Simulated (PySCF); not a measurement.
# Geometry relaxation of SiF₃

System: SiF₃, multiplicity 2, SMILES F[Si](F)F.
Method: PBE0-D3(BJ)/def2-SVP geometry optimisation, gas phase (PySCF 2.14.0).

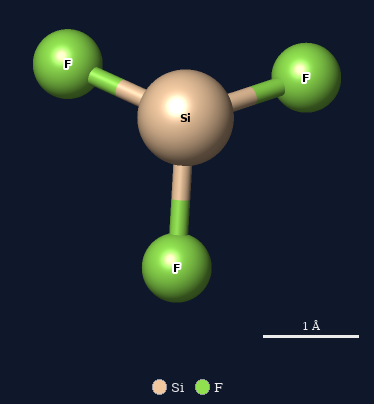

The structure as given in the input (ball-and-stick view, seen at a tilt).

### The input
```
{"job": {"xc": "PBE0", "basis": "def2-SVP", "d3": "d3bj", "grid": 1, "kind": "geom"}, "charge": 0, "multiplicity": 2}
Si    -0.786695     0.047575     0.031686
F     -1.567196    -0.868751    -1.008281
F     -1.355419     1.510894    -0.224549
F     -1.380311    -0.366498     1.448224
```

The first line tells a small driver script what to run in PySCF; the rest is the geometry in Å.

Machine: 1 CPU thread, shared host.

Launch command:
```bash
OMP_NUM_THREADS=1 python <driver script> task.json out
```

### What the program printed
```
step   0  E = -588.40518197  max force = 0.017029
step   1  E = -588.40639469  max force = 0.015251
step   2  E = -588.40777504  max force = 0.003750
step   3  E = -588.40779514  max force = 0.000254
step   4  E = -588.40779454  max force = 0.000192
optimisation converged
```

### Trajectory as extended XYZ (Å, eV, eV/Å), 5 frames, from step=0 to step=4
```
4
Properties=species:S:1:pos:R:3:forces:R:3 step=0 energy=-16011.32054
Si   -0.7867    0.0476    0.0317   -0.2100   0.0139   0.0153
F    -1.5672   -0.8688   -1.0083   -0.0005  -0.6085  -0.6840
F    -1.3554    1.5109   -0.2245    0.1180   0.8757  -0.1811
F    -1.3803   -0.3665    1.4482    0.0925  -0.2810   0.8498
4
Properties=species:S:1:pos:R:3:forces:R:3 step=1 energy=-16011.35354
Si   -0.8881    0.0554    0.0440    0.7843  -0.0564  -0.0400
F    -1.5163   -0.9231   -1.0705   -0.2496   0.1689   0.1825
F    -1.3195    1.5801   -0.2422   -0.2780  -0.1879   0.0659
F    -1.3658   -0.3905    1.5155   -0.2567   0.0754  -0.2085
4
Properties=species:S:1:pos:R:3:forces:R:3 step=2 energy=-16011.39110
Si   -0.8326    0.0528    0.0375   -0.1928   0.0141   0.0098
F    -1.5402   -0.8992   -1.0523    0.0709   0.0477   0.0501
F    -1.3451    1.5568   -0.2263    0.0575  -0.0767   0.0095
F    -1.3749   -0.3898    1.4879    0.0645   0.0150  -0.0694
4
Properties=species:S:1:pos:R:3:forces:R:3 step=3 energy=-16011.39165
Si   -0.8379    0.0550    0.0370    0.0009  -0.0013   0.0010
F    -1.5373   -0.8971   -1.0535   -0.0022  -0.0071  -0.0103
F    -1.3489    1.5569   -0.2238   -0.0036   0.0131   0.0001
F    -1.3675   -0.3936    1.4871    0.0049  -0.0047   0.0092
4
Properties=species:S:1:pos:R:3:forces:R:3 step=4 energy=-16011.39163
Si   -0.8388    0.0568    0.0348    0.0099  -0.0013   0.0017
F    -1.5388   -0.8959   -1.0551   -0.0055   0.0001  -0.0030
F    -1.3556    1.5580   -0.2195   -0.0067   0.0040  -0.0004
F    -1.3584   -0.3976    1.4868    0.0023  -0.0028   0.0017
```

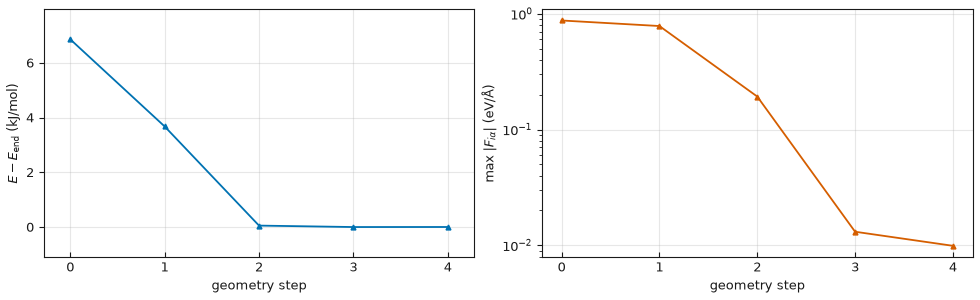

Progress of the relaxation, step by step (steps are counted from 0).

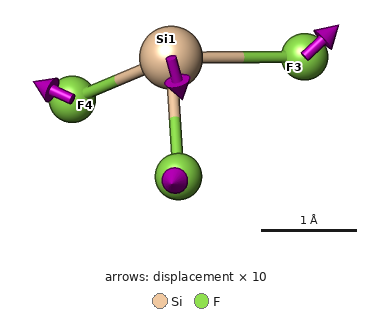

The starting structure with the displacements as pink arrows, magnified 10 times (ball-and-stick view, seen at an oblique angle). The two geometries are laid on each other by the best rigid fit. After 4 geometry steps the energy has fallen by 6.86 kJ/mol. The largest force component goes from 0.88 to 0.0099 eV/Å. Si1 moves most after the best rigid fit: 0.052 Å. Largest moves by element: Si 0.052 Å, F 0.052 Å. Among the contacts that change: Si1–F2 1.591 → 1.608 Å. Among the angles that change: F2–Si1–F3 104.4° → 107.8°. (Atoms are counted from 1 in the order of the input.)

### Results in brief

```json
{"quantity": "outcome", "value": "converged"}
{"quantity": "total energy", "value": "−588.407795 hartree"}
{"quantity": "⟨S²⟩", "value": "0.751"}
{"quantity": "dipole moment", "value": "1.41 D"}
{"quantity": "point group", "value": "C3v"}
{"quantity": "wall time", "value": "10 s"}
{"quantity": "peak memory", "value": "0.36 GiB"}
```

Hardware used: one thread of Arm Neoverse N1. The machine was shared with other jobs.
